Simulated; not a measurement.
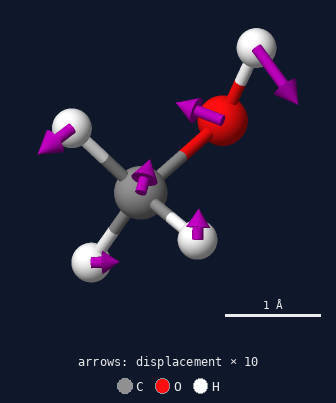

This is a relaxation of CH4O. The starting structure is drawn; purple arrows show the displacements, 10 times their true length. The two geometries are superimposed by the best rigid fit.

Style: ball-and-stick. Shown from a free direction.

These are results of an electronic-structure code, RKS PBE0-D4/def2-TZVP, not measurements. (force threshold 0.005 eV/Å; at most 200 steps)

### Which element moves most?

Hydrogen: up to 0.077 Å, against 0.056 Å for oxygen.

### What happened in the run?

The largest move after the best rigid fit is that of an H atom, 0.077 Å. By element the largest moves are H 0.077 Å, O 0.056 Å, C 0.041 Å. Some distances before and after: C–O 1.452 → 1.409 Å, C–H 1.089 → 1.097 Å. Bond angles that change, for instance: O–C–H 108.7° → 112.4°, O–C–H 109.9° → 112.4°, H–C–H 111.0° → 108.6°. The energy falls by 0.048 eV in 5 geometry steps. The largest force component goes from 1.4 to 0.0042 eV/Å.

Timing: the PBE0-D4/def2-TZVP relaxation behind this (6 atoms in its input) took 3 s (wall time) on 4 threads of Arm Neoverse V1. The command was `dft run in.yaml --threads 4 --pin off --events-out ev --progress --plain --max-ram 9574MiB`. The host was shared with other jobs. The program was a development build.
